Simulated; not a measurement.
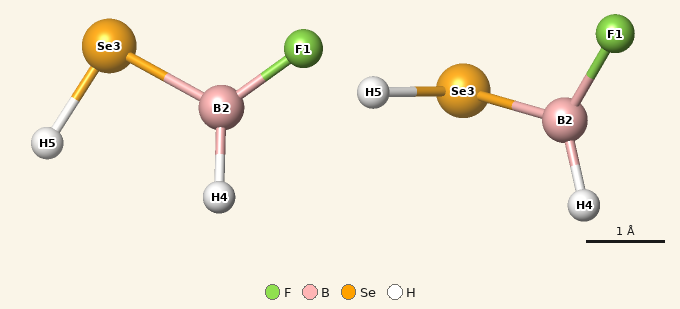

Two geometries of BH2SeF (coarse preliminary run), drawn at one scale. One is the start of a relaxation, the other its converged end. Style: ball-and-stick. Shown at a tilt.

Method: RKS PBE-D4/def2-SVP. Settings: force threshold 0.03 eV/Å; at most 200 steps.

Question: Which one is relaxed?

Answer: The left one is the relaxed one. The start comes from a force field. The energy falls by 23.4 kcal/mol in 11 accepted moves (12 points after the start). Largest force component: 4.7 eV/Å at the start, 0.0043 eV/Å at the end. The line search rejected the trial step at point 9 of the run, counted from 0. H5 moves most after the best rigid fit: 0.82 Å. By element the largest moves are H 0.82 Å, Se 0.78 Å, F 0.53 Å, B 0.18 Å. Near-neighbour distances that change, for instance: F1–B2 1.462 → 1.333 Å, B2–H4 1.139 → 1.215 Å, B2–Se3 1.992 → 1.945 Å, Se3–H5 1.509 → 1.483 Å. Among the angles between lasting bonds that change: Se3–B2–H4 116.6° → 122.4°, F1–B2–H4 123.8° → 119.5°. Among other motions, groups turn about B2–Se3 by about 90°. The run took of the order of 21 core-seconds on a shared host.
